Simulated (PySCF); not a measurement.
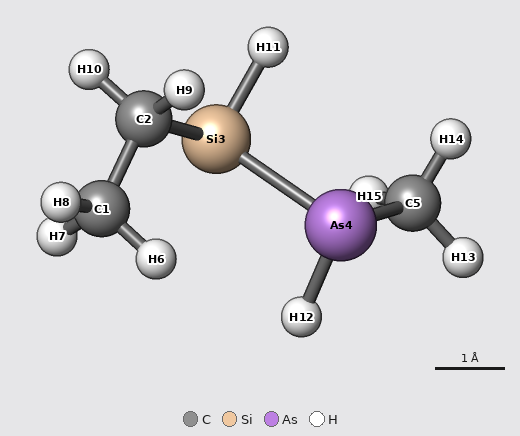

Fig. 1: The input geometry (ball-and-stick view, seen at a tilt; atoms are numbered from 1 in the order of the input). Bond lengths as drawn: As–C 1.96 Å, As–H 1.54 Å, As–Si 2.35 Å, C–C 1.51 Å, C–H 1.09 to 1.10 Å, C–Si 1.94 Å and H–Si 1.54 Å.

# Run report: C₃H₁₀AsSi (charge −1), NMR shielding calculation

C₃H₁₀AsSi, charge −1, SMILES CC[SiH-][AsH]C, computed with GIAO PBE0/pcSseg-1 NMR shielding, non-relativistic, gas phase (PySCF 2.14.0).

The geometry comes from this level: GFN2-xTB. Figures and captions count atoms from 1; the log counts them from 0 in places.

## Output
```
coarse grid: 54008 points
cycle   1  E = -2644.8181512840  dE = -7.376e-01  |g| = 8.043e-01  |ddm| = 3.497e+00
cycle   2  E = -2644.8008173423  dE =  1.733e-02  |g| = 7.148e-01  |ddm| = 1.524e+00
cycle   3  E = -2644.9019685795  dE = -1.012e-01  |g| = 1.391e-01  |ddm| = 8.442e-01
cycle   4  E = -2644.9070280963  dE = -5.060e-03  |g| = 2.924e-02  |ddm| = 1.906e-01
cycle   5  E = -2644.9072377382  dE = -2.096e-04  |g| = 8.666e-03  |ddm| = 4.984e-02
cycle   6  E = -2644.9072576055  dE = -1.987e-05  |g| = 2.281e-03  |ddm| = 1.155e-02
cycle   7  E = -2644.9072588546  dE = -1.249e-06  |g| = 6.630e-04  |ddm| = 3.139e-03
final grid: 112344 points
cycle   8  E = -2644.9072096022  dE =  1.468e-08  |g| = 8.296e-04  |ddm| = 2.689e-03
cycle   9  E = -2644.9072094288  dE =  1.734e-07  |g| = 1.141e-03  |ddm| = 2.369e-03
cycle  10  E = -2644.9072097935  dE = -3.647e-07  |g| = 8.128e-05  |ddm| = 1.365e-03
cycle  11  E = -2644.9072097955  dE = -1.988e-09  |g| = 9.092e-06  |ddm| = 1.160e-04
cycle  12  E = -2644.9072097955  dE = -1.000e-11  |g| = 3.312e-06  |ddm| = 1.840e-05
```

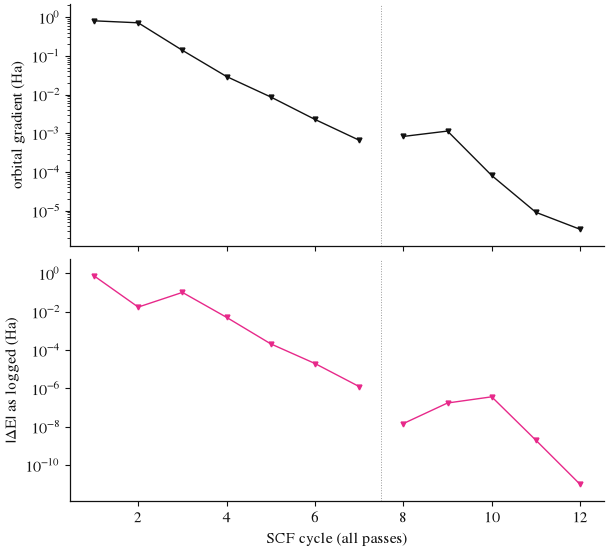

Fig. 2: Convergence of the self-consistent field: orbital gradient and size of the energy change against the SCF cycle. The dotted line marks the change from a coarse to the final integration grid. The first 7 cycles use a coarse grid, the final grid takes over at cycle 8, and the field converges after 12 cycles in all.

```
converged SCF energy = -2644.9072097955

GIAO shielding tensors (ppm)
atom      isotropic    diamagn.    paramagn.     s11        s22        s33       span
  0 C      167.955     247.011     -79.057    157.302    161.491    185.071     27.769
  1 C      172.910     249.354     -76.444    160.764    171.489    186.476     25.712
  2 Si     402.559     879.250    -476.692    303.754    427.231    476.691    172.937
  3 As    1641.454    2878.523   -1237.068   1333.421   1671.646   1919.295    585.874
  4 C      184.903     246.467     -61.564    178.938    180.744    195.028     16.090
  5 H       30.719      31.586      -0.867     24.894     32.724     34.540      9.646
  6 H       30.477      30.361       0.116     27.002     28.751     35.677      8.675
  7 H       30.500      28.919       1.581     25.445     27.713     38.342     12.897
  8 H       29.783      32.169      -2.386     25.042     29.084     35.223     10.181
  9 H       31.709      31.699       0.009     26.874     29.408     38.844     11.969
 10 H       27.967      31.169      -3.202     23.938     28.574     31.389      7.450
 11 H       29.452      31.521      -2.069     22.280     25.829     40.247     17.966
 12 H       31.032      28.993       2.039     24.631     28.120     40.343     15.712
 13 H       31.409      30.285       1.124     26.566     28.097     39.563     12.997
 14 H       30.204      30.269      -0.064     24.889     28.716     37.008     12.119
```

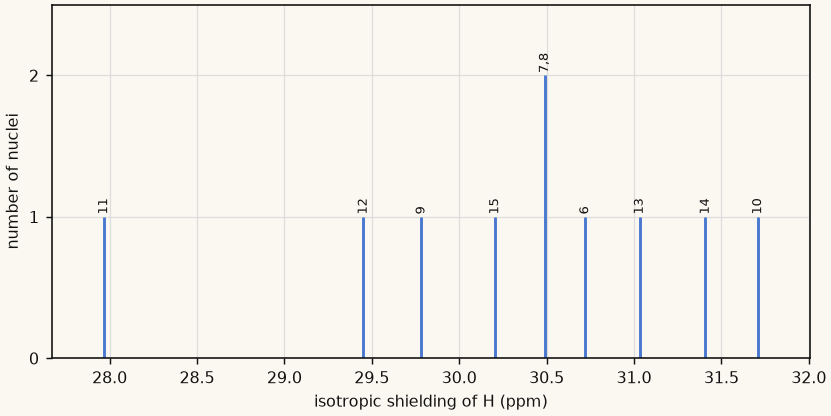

Fig. 3: Isotropic shieldings of the hydrogen nuclei in this fixed geometry, labelled by atom number; shielding grows to the right, so chemical shift grows to the left. The least shielded is H11 (28.0 ppm), the most shielded H10 (31.7 ppm).

This output came from the following input.

## The input
```
{"job": {"kind": "nmr", "xc": "PBE0", "basis": "pcSseg-1", "pop": false}, "charge": -1, "multiplicity": 1}
C     -2.442463    -0.269389    -0.106195
C     -1.606615     0.673150     0.731756
Si     0.090847     0.993876    -0.148414
As     1.167295    -1.084886     0.055079
C      2.909209    -0.308409    -0.412566
H     -1.893881    -1.205173    -0.258919
H     -2.631761     0.168459    -1.086689
H     -3.409754    -0.513537     0.350472
H     -1.488372     0.251888     1.736996
H     -2.138924     1.622958     0.849188
H      0.806966     1.618454     1.059725
H      0.847064    -1.498642    -1.392047
H      3.588084    -1.043070    -0.858320
H      3.389405     0.065762     0.496672
H      2.808486     0.536550    -1.097494
```

The first line tells a small driver script what to run in PySCF; the rest is the geometry in Å.

Launched with:
```bash
OMP_NUM_THREADS=1 python <driver script> task.json out
```

## Summary

```tsv
quantity	value
outcome	converged
total energy	−2644.907210 hartree
HOMO	0.27 eV
LUMO	4.67 eV
isotropic shielding, C	168.0 to 184.9 ppm
isotropic shielding, Si	402.6 ppm
isotropic shielding, As	1641.5 ppm
isotropic shielding, H	28.0 to 31.7 ppm
hardware	1 CPU thread, shared host
wall time	70 s
peak memory	0.72 GiB
```

## Remarks

Spin–orbit coupling is left out, which matters for the heavy atoms. The highest filled orbital lies above zero: either the extra electron isn't bound at this level, or the self-interaction error of the functional lifts the level.

Hardware: one thread of Intel Xeon at 2.5 GHz. The machine was shared with other jobs.
